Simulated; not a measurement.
# A breaking trace: 1,4-phenylene with amine ends, between Au (111) faces with adatoms, part 4 of 6

When does the contact break, and what does it conduct before?

DFT PBE, plane waves, PAW; relaxation of a junction, electrodes held but for their tips (the session's first sound run).

So far, conductance (G₀): step 3 (transmission, displacement -1.2 Å) 0.0440; step 5 (displacement -0.6 Å) 0.0427; step 7 (displacement 0 Å) 0.0154.

### 8. Relaxation of the scattering region, displacement 0.5 Å

This step: DFT PBE, plane waves, PAW; relaxation of a junction, electrodes held but for their tips.

The electrodes are moved to a displacement of 0.5 Å, starting from the last relaxed geometry, with the added length put in thirds behind each tip atom and into one gap between the tips; the free atoms then relax.

The cell differs from the one that the last finished run ended in (c 21.856 → 22.356 Å).

input.yaml reads:

```yaml
crystal:
  lattice:
    - [8.8246926292, 0.0, 0.0]
    - [4.4123463146, 7.6424079975, 0.0]
    - [0.0, 0.0, 22.3561017437]
  atoms:
    - { symbol: Au, position: [0.833333333, 0.833333333, 0.0] }
    - { symbol: Au, position: [0.833333333, 0.166666667, 0.0] }
    - { symbol: Au, position: [0.833333333, 0.5, 0.0] }
    - { symbol: Au, position: [0.166666667, 0.833333333, 0.0] }
    - { symbol: Au, position: [0.166666667, 0.166666667, 0.0] }
    - { symbol: Au, position: [0.166666667, 0.5, 0.0] }
    - { symbol: Au, position: [0.5, 0.833333333, 0.0] }
    - { symbol: Au, position: [0.5, 0.166666667, 0.0] }
    - { symbol: Au, position: [0.5, 0.5, 0.0] }
    - { symbol: Au, position: [0.944444444, 0.944444444, 0.107432733] }
    - { symbol: Au, position: [0.944444444, 0.277777778, 0.107432733] }
    - { symbol: Au, position: [0.944444444, 0.611111111, 0.107432733] }
    - { symbol: Au, position: [0.277777778, 0.944444444, 0.107432733] }
    - { symbol: Au, position: [0.277777778, 0.277777778, 0.107432733] }
    - { symbol: Au, position: [0.277777778, 0.611111111, 0.107432733] }
    - { symbol: Au, position: [0.611111111, 0.944444444, 0.107432733] }
    - { symbol: Au, position: [0.611111111, 0.277777778, 0.107432733] }
    - { symbol: Au, position: [0.611111111, 0.611111111, 0.107432733] }
    - { symbol: Au, position: [0.055555556, 0.055555556, 0.214865467] }
    - { symbol: Au, position: [0.055555556, 0.388888889, 0.214865467] }
    - { symbol: Au, position: [0.055555556, 0.722222222, 0.214865467] }
    - { symbol: Au, position: [0.388888889, 0.055555556, 0.214865467] }
    - { symbol: Au, position: [0.388888889, 0.388888889, 0.214865467] }
    - { symbol: Au, position: [0.388888889, 0.722222222, 0.214865467] }
    - { symbol: Au, position: [0.722222222, 0.055555556, 0.214865467] }
    - { symbol: Au, position: [0.722222222, 0.388888889, 0.214865467] }
    - { symbol: Au, position: [0.722222222, 0.722222222, 0.214865467] }
    - { symbol: Au, position: [0.493846649, 0.512304253, 0.319944383] }
    - { symbol: "N", position: [0.546776875, 0.406131536, 0.415275711] }
    - { symbol: C, position: [0.488182427, 0.523223128, 0.465868794] }
    - { symbol: C, position: [0.595301699, 0.582007411, 0.490376022] }
    - { symbol: C, position: [0.536623768, 0.70006165, 0.537725658] }
    - { symbol: C, position: [0.366591971, 0.766229461, 0.561405234] }
    - { symbol: C, position: [0.262514828, 0.700548759, 0.537541402] }
    - { symbol: C, position: [0.321983374, 0.582488233, 0.490197659] }
    - { symbol: "N", position: [0.299429545, 0.900540686, 0.60298999] }
    - { symbol: H, position: [0.679651408, 0.326875493, 0.415693149] }
    - { symbol: H, position: [0.493045549, 0.326973102, 0.415638093] }
    - { symbol: H, position: [0.726227247, 0.535364837, 0.472308788] }
    - { symbol: H, position: [0.621608285, 0.745226068, 0.556120605] }
    - { symbol: H, position: [0.132146239, 0.746081791, 0.555797635] }
    - { symbol: H, position: [0.23754218, 0.536228903, 0.471984709] }
    - { symbol: H, position: [0.388228456, 0.913075136, 0.635784756] }
    - { symbol: H, position: [0.197802387, 0.913349539, 0.635675957] }
    - { symbol: Au, position: [0.5011425, 0.497745465, 0.681074031] }
    - { symbol: Au, position: [0.277777778, 0.277777778, 0.785134533] }
    - { symbol: Au, position: [0.277777778, 0.611111111, 0.785134533] }
    - { symbol: Au, position: [0.277777778, 0.944444444, 0.785134533] }
    - { symbol: Au, position: [0.611111111, 0.277777778, 0.785134533] }
    - { symbol: Au, position: [0.611111111, 0.611111111, 0.785134533] }
    - { symbol: Au, position: [0.611111111, 0.944444444, 0.785134533] }
    - { symbol: Au, position: [0.944444444, 0.277777778, 0.785134533] }
    - { symbol: Au, position: [0.944444444, 0.611111111, 0.785134533] }
    - { symbol: Au, position: [0.944444444, 0.944444444, 0.785134533] }
    - { symbol: Au, position: [0.388888889, 0.388888889, 0.892567267] }
    - { symbol: Au, position: [0.388888889, 0.722222222, 0.892567267] }
    - { symbol: Au, position: [0.388888889, 0.055555556, 0.892567267] }
    - { symbol: Au, position: [0.722222222, 0.388888889, 0.892567267] }
    - { symbol: Au, position: [0.722222222, 0.722222222, 0.892567267] }
    - { symbol: Au, position: [0.722222222, 0.055555556, 0.892567267] }
    - { symbol: Au, position: [0.055555556, 0.388888889, 0.892567267] }
    - { symbol: Au, position: [0.055555556, 0.722222222, 0.892567267] }
    - { symbol: Au, position: [0.055555556, 0.055555556, 0.892567267] }
kpoints:
  mp_grid: { grid: [2, 2, 1] }
scf:
  occupations: { method: fermi_dirac, width: 0.1 }
hamiltonian:
  xc: pbe
relax:
  constraints:
    - { sites: [0, 1, 2, 3, 4, 5, 6, 7, 8, 9, 10, 11, 12, 13, 14, 15, 16, 17, 18, 19, 20, 21, 22, 23, 24, 25, 26, 45, 46, 47, 48, 49, 50, 51, 52, 53, 54, 55, 56, 57, 58, 59, 60, 61, 62] }
  f_tol: 0.05
  max_steps: 45
```

Started as:

```bash
$ dft run input.yaml --threads 16 --pin off --max-ram 61440MiB --backend cuda --events-out ev --progress --plain --runs-dir out --max-vram 78GiB
```

Numbers of over 12 decimals in the logs are rounded to 6 here.

The log of the run:

```text
[...]
Crystal: 63 atoms, lattice volume = 1507.738 Å³
Basis set: ecut = 420 eV, 29457 PW (Γ), exchange–correlation on 120×120×300 points (8 copies of the dense FFT grid, shifted against one another)
Bands: 561, of which v1, the nominal top of the filled ones, is band 468 counted from 1 (467 counted from 0)
Symmetry: 1 space group operations
[...]
k-points: 4
[...]
- { symbol: H, position: [0.620922, 0.746294, 0.549695] }
    - { symbol: H, position: [0.131490, 0.747436, 0.549274] }
    - { symbol: H, position: [0.233175, 0.544838, 0.463437] }
    - { symbol: H, position: [0.398966, 0.891426, 0.627340] }
    - { symbol: H, position: [0.208327, 0.891841, 0.627181] }
[...]
- { symbol: Au, position: [0.722222222, 0.055556, 0.892567267] }
    - { symbol: Au, position: [0.055556, 0.388889, 0.892567267] }
    - { symbol: Au, position: [0.055556, 0.722222222, 0.892567267] }
    - { symbol: Au, position: [0.055555556, 0.055556, 0.892567267] }
[key lines of the parts left out:]
SCF converged after 8 iterations
```

It took 7.4 s on 1 × NVIDIA GB200 with 16 threads of Arm Neoverse V2, shared host; peak memory 1.6 GiB.

Relaxation path:

| step | energy less that of the first step (eV) | largest force component (eV/Å) |
| --- | --- | --- |
| 1 | 0.0000 | 4.5828 |
| 2 | -0.5217 | 2.1047 |
| 3 | -0.5967 | 0.4557 |
| 4 | -0.6110 | 0.1801 |
| 5 | -0.6145 | 0.0956 |
| 6 | -0.6152 | 0.0205 |

The atoms that moved most (Å):

| atom | dx | dy | dz | length |
| --- | --- | --- | --- | --- |
| H44 | -0.002 | -0.164 | -0.190 | 0.251 |
| H43 | -0.001 | -0.165 | -0.189 | 0.251 |
| H42 | -0.001 | 0.066 | -0.191 | 0.202 |
| H39 | 0.000 | 0.064 | -0.189 | 0.199 |
| C35 | 0.000 | 0.050 | -0.178 | 0.185 |
| C30 | 0.000 | 0.051 | -0.178 | 0.185 |
| C31 | 0.000 | 0.049 | -0.177 | 0.184 |
| N29 | 0.000 | 0.041 | -0.173 | 0.178 |

The largest force component on a free atom ends at 0.020 eV/Å, under the limit of 0.05. 

### 9. The open system, displacement 0.5 Å

This step: DFT PBE, plane waves, PAW; transmission of a junction between electrodes.

The transmission is computed for this geometry in the same way.

input.yaml: that of step 8 with these lines changed.

```diff
@@ -33,20 +33,20 @@
     - { symbol: Au, position: [0.722222222, 0.722222222, 0.214865467] }
-    - { symbol: Au, position: [0.493846649, 0.512304253, 0.319944383] }
-    - { symbol: "N", position: [0.546776875, 0.406131536, 0.415275711] }
-    - { symbol: C, position: [0.488182427, 0.523223128, 0.465868794] }
-    - { symbol: C, position: [0.595301699, 0.582007411, 0.490376022] }
-    - { symbol: C, position: [0.536623768, 0.70006165, 0.537725658] }
-    - { symbol: C, position: [0.366591971, 0.766229461, 0.561405234] }
-    - { symbol: C, position: [0.262514828, 0.700548759, 0.537541402] }
-    - { symbol: C, position: [0.321983374, 0.582488233, 0.490197659] }
-    - { symbol: "N", position: [0.299429545, 0.900540686, 0.60298999] }
-    - { symbol: H, position: [0.679651408, 0.326875493, 0.415693149] }
-    - { symbol: H, position: [0.493045549, 0.326973102, 0.415638093] }
-    - { symbol: H, position: [0.726227247, 0.535364837, 0.472308788] }
-    - { symbol: H, position: [0.621608285, 0.745226068, 0.556120605] }
-    - { symbol: H, position: [0.132146239, 0.746081791, 0.555797635] }
-    - { symbol: H, position: [0.23754218, 0.536228903, 0.471984709] }
-    - { symbol: H, position: [0.388228456, 0.913075136, 0.635784756] }
-    - { symbol: H, position: [0.197802387, 0.913349539, 0.635675957] }
-    - { symbol: Au, position: [0.5011425, 0.497745465, 0.681074031] }
+    - { symbol: Au, position: [0.4934486702, 0.5131038525, 0.3123384371] }
+    - { symbol: "N", position: [0.544054663, 0.4115416372, 0.4075218479] }
+    - { symbol: C, position: [0.4847864019, 0.5299528717, 0.4579208534] }
+    - { symbol: C, position: [0.5920607449, 0.5884255298, 0.4824517556] }
+    - { symbol: C, position: [0.5350218192, 0.7028445685, 0.530840699] }
+    - { symbol: C, position: [0.3678232442, 0.7636174828, 0.5559061433] }
+    - { symbol: C, position: [0.2611449507, 0.7034836261, 0.5306044985] }
+    - { symbol: C, position: [0.3186505176, 0.5890719152, 0.4822154266] }
+    - { symbol: "N", position: [0.3066203319, 0.8859386743, 0.6017657448] }
+    - { symbol: H, position: [0.6768744676, 0.3321001144, 0.4086246687] }
+    - { symbol: H, position: [0.4905731796, 0.332186139, 0.4085623911] }
+    - { symbol: H, position: [0.7220805455, 0.5436765006, 0.4638636798] }
+    - { symbol: H, position: [0.6209219418, 0.7462937936, 0.5496950037] }
+    - { symbol: H, position: [0.131490229, 0.7474356918, 0.5492743851] }
+    - { symbol: H, position: [0.2331745737, 0.544837574, 0.4634372901] }
+    - { symbol: H, position: [0.3989660998, 0.8914258838, 0.6273396923] }
+    - { symbol: H, position: [0.2083270604, 0.8918408404, 0.6271806521] }
+    - { symbol: Au, position: [0.5004513755, 0.4991066233, 0.6888288244] }
     - { symbol: Au, position: [0.277777778, 0.277777778, 0.785134533] }
@@ -70,3 +70,3 @@
 kpoints:
-  mp_grid: { grid: [2, 2, 1] }
+  mp_grid: { grid: [4, 4, 1] }
 scf:
@@ -75,6 +75,10 @@
   xc: pbe
-relax:
-  constraints:
-    - { sites: [0, 1, 2, 3, 4, 5, 6, 7, 8, 9, 10, 11, 12, 13, 14, 15, 16, 17, 18, 19, 20, 21, 22, 23, 24, 25, 26, 45, 46, 47, 48, 49, 50, 51, 52, 53, 54, 55, 56, 57, 58, 59, 60, 61, 62] }
-  f_tol: 0.05
-  max_steps: 45
+output:
+  transmission:
+    leads: [[54, 8]]
+    e_range: [-0.42, 0.42]
+    de: 0.035
+    kmesh: [4, 4]
+  write_potential: true
+  write_density: true
+  volumetric_format: npy
```

The log of the run:

```text
[...]
Crystal: 63 atoms, lattice volume = 1507.738 Å³
Basis set: ecut = 420 eV, 29457 PW (Γ)
Bands: 561, of which v1, the nominal top of the filled ones, is band 468 counted from 1 (467 counted from 0)
Symmetry: 1 space group operations
[...]
k-points: 10 of 16 (time reversal used)
[...]
transmission: 297 of 330 steps passed
[...]
SCF converged after 9 iterations
[...]
--- Transmission ---
  basis      : 595 plane waves across, 33 finite elements along
  points     : 10, standing for a mesh of 4 x 4
  on the GPU : 10 of these points
[...]
filled         : 45.1 meV under the level at which it is neutral
    channels       : 7.687500e0 a spin
[...]
junction   : crystal 0 to crystal 0, 0.50 to 20.46 Å
    transmission   : 3.221631e-3 a spin
[...]
resistance     : 2.6326e0 Ω µm² beyond half of each lead's own
```

Run time: 2.4 min. Hardware: 1 × NVIDIA GB200 with 16 threads; peak memory 9.1 GiB; 19 min of CPU time.

The transmission, one spin by energy, zero at the Fermi level:

| energy (eV) | transmission, one spin |
| --- | --- |
| -0.420 | 0.00939 |
| -0.350 | 0.00696 |
| -0.280 | 0.00558 |
| -0.210 | 0.00435 |
| -0.175 | 0.00491 |
| -0.105 | 0.00368 |
| -0.035 | 0.00340 |
| 0.000 | 0.00322 |
| 0.035 | 0.00310 |
| 0.105 | 0.00311 |
| 0.175 | 0.003 |
| 0.210 | 0.00304 |
| 0.245 | 0.00327 |
| 0.280 | 0.00297 |
| 0.350 | 0.00173 |
| 0.420 | 0.00149 |

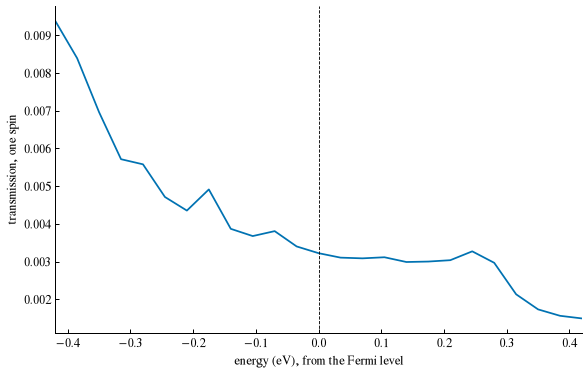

Transmission, one spin against energy.

The conductance is 0.00330 G₀. The conductance is 0.21 times that of the last run that gave one. The lead's Hamiltonian steps by 45.3 meV, which the program calls too much for a lead. The largest term of the program's error estimate is 68 %, from the steps of its leads' Hamiltonians or their offsets.

### 10. Relaxation of the scattering region, displacement 1 Å

This step: DFT PBE, plane waves, PAW; relaxation of a junction, electrodes held but for their tips.

The electrodes are moved to a displacement of 1.0 Å, starting from the last relaxed geometry, with the added length put in thirds behind each tip atom and into one gap between the tips; the free atoms then relax.

The cell differs from the one that the last finished run ended in (c 22.356 → 22.856 Å).

input.yaml reads:

```yaml
crystal:
  lattice:
    - [8.8246926292, 0.0, 0.0]
    - [4.4123463146, 7.6424079975, 0.0]
    - [0.0, 0.0, 22.8561017437]
  atoms:
    - { symbol: Au, position: [0.833333333, 0.833333333, 0.0] }
    - { symbol: Au, position: [0.833333333, 0.166666667, 0.0] }
    - { symbol: Au, position: [0.833333333, 0.5, 0.0] }
    - { symbol: Au, position: [0.166666667, 0.833333333, 0.0] }
    - { symbol: Au, position: [0.166666667, 0.166666667, 0.0] }
    - { symbol: Au, position: [0.166666667, 0.5, 0.0] }
    - { symbol: Au, position: [0.5, 0.833333333, 0.0] }
    - { symbol: Au, position: [0.5, 0.166666667, 0.0] }
    - { symbol: Au, position: [0.5, 0.5, 0.0] }
    - { symbol: Au, position: [0.944444444, 0.944444444, 0.105082535] }
    - { symbol: Au, position: [0.944444444, 0.277777778, 0.105082535] }
    - { symbol: Au, position: [0.944444444, 0.611111111, 0.105082535] }
    - { symbol: Au, position: [0.277777778, 0.944444444, 0.105082535] }
    - { symbol: Au, position: [0.277777778, 0.277777778, 0.105082535] }
    - { symbol: Au, position: [0.277777778, 0.611111111, 0.105082535] }
    - { symbol: Au, position: [0.611111111, 0.944444444, 0.105082535] }
    - { symbol: Au, position: [0.611111111, 0.277777778, 0.105082535] }
    - { symbol: Au, position: [0.611111111, 0.611111111, 0.105082535] }
    - { symbol: Au, position: [0.055555556, 0.055555556, 0.210165071] }
    - { symbol: Au, position: [0.055555556, 0.388888889, 0.210165071] }
    - { symbol: Au, position: [0.055555556, 0.722222222, 0.210165071] }
    - { symbol: Au, position: [0.388888889, 0.055555556, 0.210165071] }
    - { symbol: Au, position: [0.388888889, 0.388888889, 0.210165071] }
    - { symbol: Au, position: [0.388888889, 0.722222222, 0.210165071] }
    - { symbol: Au, position: [0.722222222, 0.055555556, 0.210165071] }
    - { symbol: Au, position: [0.722222222, 0.388888889, 0.210165071] }
    - { symbol: Au, position: [0.722222222, 0.722222222, 0.210165071] }
    - { symbol: Au, position: [0.49344867, 0.513103853, 0.312797721] }
    - { symbol: "N", position: [0.544054663, 0.411541637, 0.4058989] }
    - { symbol: C, position: [0.484786402, 0.529952872, 0.455195377] }
    - { symbol: C, position: [0.592060745, 0.58842553, 0.479189642] }
    - { symbol: C, position: [0.535021819, 0.702844569, 0.526520029] }
    - { symbol: C, position: [0.367823244, 0.763617483, 0.551037141] }
    - { symbol: C, position: [0.261144951, 0.703483626, 0.526288995] }
    - { symbol: C, position: [0.318650518, 0.589071915, 0.478958482] }
    - { symbol: "N", position: [0.306620332, 0.885938674, 0.595893518] }
    - { symbol: H, position: [0.676874468, 0.332100114, 0.406977596] }
    - { symbol: H, position: [0.49057318, 0.332186139, 0.406916681] }
    - { symbol: H, position: [0.722080545, 0.543676501, 0.461008198] }
    - { symbol: H, position: [0.620921942, 0.746293794, 0.544961877] }
    - { symbol: H, position: [0.131490229, 0.747435692, 0.544550459] }
    - { symbol: H, position: [0.233174574, 0.544837574, 0.460591136] }
    - { symbol: H, position: [0.3989661, 0.891425884, 0.628200009] }
    - { symbol: H, position: [0.20832706, 0.89184084, 0.628044448] }
    - { symbol: Au, position: [0.500451376, 0.499106623, 0.688344005] }
    - { symbol: Au, position: [0.277777778, 0.277777778, 0.789834929] }
    - { symbol: Au, position: [0.277777778, 0.611111111, 0.789834929] }
    - { symbol: Au, position: [0.277777778, 0.944444444, 0.789834929] }
    - { symbol: Au, position: [0.611111111, 0.277777778, 0.789834929] }
    - { symbol: Au, position: [0.611111111, 0.611111111, 0.789834929] }
    - { symbol: Au, position: [0.611111111, 0.944444444, 0.789834929] }
    - { symbol: Au, position: [0.944444444, 0.277777778, 0.789834929] }
    - { symbol: Au, position: [0.944444444, 0.611111111, 0.789834929] }
    - { symbol: Au, position: [0.944444444, 0.944444444, 0.789834929] }
    - { symbol: Au, position: [0.388888889, 0.388888889, 0.894917465] }
    - { symbol: Au, position: [0.388888889, 0.722222222, 0.894917465] }
    - { symbol: Au, position: [0.388888889, 0.055555556, 0.894917465] }
    - { symbol: Au, position: [0.722222222, 0.388888889, 0.894917465] }
    - { symbol: Au, position: [0.722222222, 0.722222222, 0.894917465] }
    - { symbol: Au, position: [0.722222222, 0.055555556, 0.894917465] }
    - { symbol: Au, position: [0.055555556, 0.388888889, 0.894917465] }
    - { symbol: Au, position: [0.055555556, 0.722222222, 0.894917465] }
    - { symbol: Au, position: [0.055555556, 0.055555556, 0.894917465] }
kpoints:
  mp_grid: { grid: [2, 2, 1] }
scf:
  occupations: { method: fermi_dirac, width: 0.1 }
hamiltonian:
  xc: pbe
relax:
  constraints:
    - { sites: [0, 1, 2, 3, 4, 5, 6, 7, 8, 9, 10, 11, 12, 13, 14, 15, 16, 17, 18, 19, 20, 21, 22, 23, 24, 25, 26, 45, 46, 47, 48, 49, 50, 51, 52, 53, 54, 55, 56, 57, 58, 59, 60, 61, 62] }
  f_tol: 0.05
  max_steps: 45
```

The log of the run:

```text
[...]
Crystal: 63 atoms, lattice volume = 1541.459 Å³
Basis set: ecut = 420 eV, 30071 PW (Γ), exchange–correlation on 120×120×320 points (8 copies of the dense FFT grid, shifted against one another)
Bands: 561, of which v1, the nominal top of the filled ones, is band 468 counted from 1 (467 counted from 0)
Symmetry: 1 space group operations
[...]
k-points: 4
[...]
- { symbol: H, position: [0.743002, 0.501821, 0.452766] }
    - { symbol: H, position: [0.654637, 0.679079, 0.543034] }
    - { symbol: H, position: [0.165039, 0.680610, 0.542668] }
    - { symbol: H, position: [0.253989, 0.503377, 0.452394] }
    - { symbol: H, position: [0.444212, 0.803229, 0.623716] }
    - { symbol: H, position: [0.251625, 0.803734, 0.623589] }
[...]
- { symbol: Au, position: [0.722222, 0.055555556, 0.894917] }
    - { symbol: Au, position: [0.055556, 0.388889, 0.894917] }
    - { symbol: Au, position: [0.055556, 0.722222, 0.894917] }
    - { symbol: Au, position: [0.055556, 0.055555556, 0.894917] }
[key lines of the parts left out:]
SCF converged after 4 iterations
```

The job ended after 14 s (1 × NVIDIA GB200 with 16 threads; peak memory 1.6 GiB; 42 s of CPU time).

The largest force component on a free atom ends at 0.026 eV/Å, under the limit of 0.05. 

[end of part 4 of 6]

[Logs are printed without paths, hosts, clocks, repeated set-up lines and the standing remarks that a program may print on its own settings, such as how far it seeks lower states.]

[Hosts, paths, dates, database ids (printed as entryN), source tags and the programs' standing remarks are cut or masked in the printed files.]
